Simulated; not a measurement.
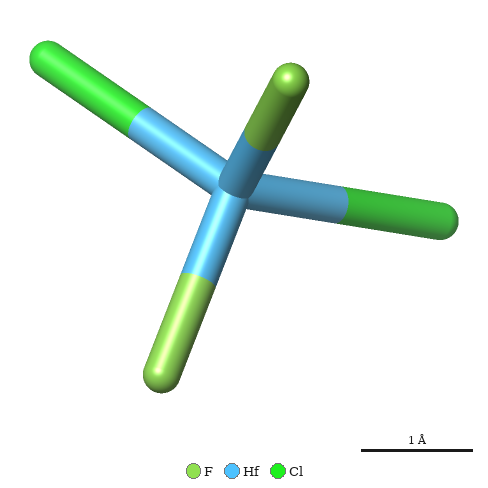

The structure as it stands in the input.

Input file:

```yaml
crystal:
  periodic: [false, false, false]
  atoms:
    - {symbol: F, position_ang: [0.183456, -0.587061, 1.835837]}
    - {symbol: Hf, position_ang: [0.062086, -0.077823, 0.024140]}
    - {symbol: F, position_ang: [1.248021, -1.151413, -0.974483]}
    - {symbol: Cl, position_ang: [-2.116174, -0.418440, -0.732672]}
    - {symbol: Cl, position_ang: [0.672411, 2.161236, -0.194322]}
basis:
  gaussian: {orbitals: def2-SVP}
hamiltonian: {xc: {name: r2SCAN}}
md: {timestep: 0.5 fs, n_steps: 50, ensemble: nvt_langevin, temperature: 1000, initial_velocities: maxwell_boltzmann, friction: 0.01, seed: 564}
```

It was started with:

```sh
dft run in.yaml --threads 4 --pin off --events-out ev --progress --plain --max-ram 10444MiB
```

Output (its end):

```
mean field -31779.66130407 eV, -1167.8810118965 hartree, gradient 7.2e-6 eV, S^2 0.000000; 0 other end points of the search recorded, 0 dependent functions left out
the calculation of the forces begins
reference -31779.66133032 eV, -1167.8810128612 hartree; 32, 32 occupied and 64, 64 virtual orbitals, 1000 factors
1000 factors; their error is unknown
mean field -31779.66130407 eV, -1167.8810118965 hartree, gradient 7.1e-6 eV, S^2 0.000000; 1 other end points of the search recorded, 0 dependent functions left out
the calculation of the forces begins
reference -31779.66133032 eV, -1167.8810128612 hartree; 32, 32 occupied and 64, 64 virtual orbitals, 1000 factors
md step    50: t =    25.00 fs  T =   615.6 K  F+E_penalty+E_count = -31779.66130407 eV  E_kin = 0.397892 eV  (51 SCF iters)
Total energy: -31779.66133032 eV, -1167.8810128612 hartree
Atom 0 at     0.023414    -0.797305     1.795315 Å, force     0.342461     0.600294    -1.091146 eV/Å
Atom 1 at     0.093826    -0.084413    -0.013100 Å, force     0.458163    -0.613636     1.294763 eV/Å
Atom 2 at     1.339360    -1.084448    -1.051805 Å, force    -0.193448     0.085444     0.132355 eV/Å
Atom 3 at    -2.069049    -0.570110    -0.649220 Å, force    -0.508287     0.018044    -0.405362 eV/Å
Atom 4 at     0.691281     2.190073    -0.178025 Å, force    -0.098888    -0.090146     0.069390 eV/Å
Dipole moment:     0.023935     0.057865    -0.062093 e Å
```

The calculation finished and met its thresholds.

The calculation behind this (5 atoms in its input) needed 2.2 min of wall time on 4 threads of Arm Neoverse V1. The host was shared, and the program was a development build.
